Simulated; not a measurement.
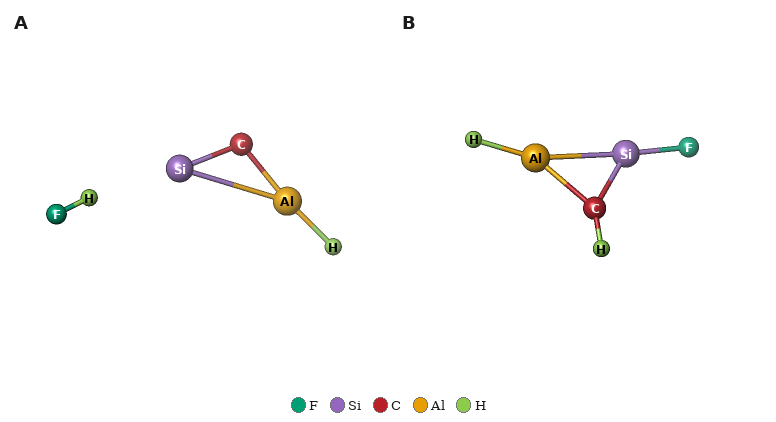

2 stationary structures of one formula. Geometries: PBE0-D4/def2-TZVP. Electronic energies: B3LYP-D4/def2-TZVPP, without zero-point energy. No frequency run is at hand to confirm each as a minimum.

> Rank them by energy, lowest first.

B is lowest (Cs); A lies 2.716 eV above it (Cs).

Give E(B) − E(A) in eV at these levels too: PBE0-D4/def2-TZVP; r2SCAN-D4/def2-TZVPP; PBE-D4/def2-TZVPP; RHF-CCSD(T) (frozen core)/def2-TZVPP; B3LYP-D4/def2-TZVPP; PBE0-D4/def2-TZVPP; ωB97M-V/def2-TZVPP.

```json
{"level": "PBE0-D4/def2-TZVP", "E(B) − E(A) (eV)": "−2.913"}
{"level": "r2SCAN-D4/def2-TZVPP", "E(B) − E(A) (eV)": "−2.947"}
{"level": "PBE-D4/def2-TZVPP", "E(B) − E(A) (eV)": "−2.740"}
{"level": "RHF-CCSD(T) (frozen core)/def2-TZVPP", "E(B) − E(A) (eV)": "−2.606"}
{"level": "B3LYP-D4/def2-TZVPP", "E(B) − E(A) (eV)": "−2.716"}
{"level": "PBE0-D4/def2-TZVPP", "E(B) − E(A) (eV)": "−2.871"}
{"level": "ωB97M-V/def2-TZVPP", "E(B) − E(A) (eV)": "−2.774"}
```

Cost: 14 timed runs behind this (inputs of 6 atoms) needed 2.1 to 69 s of wall time each (median 5.4 s), on 2 threads of Arm Neoverse V1. The hosts were shared with other jobs. The program was a development build.
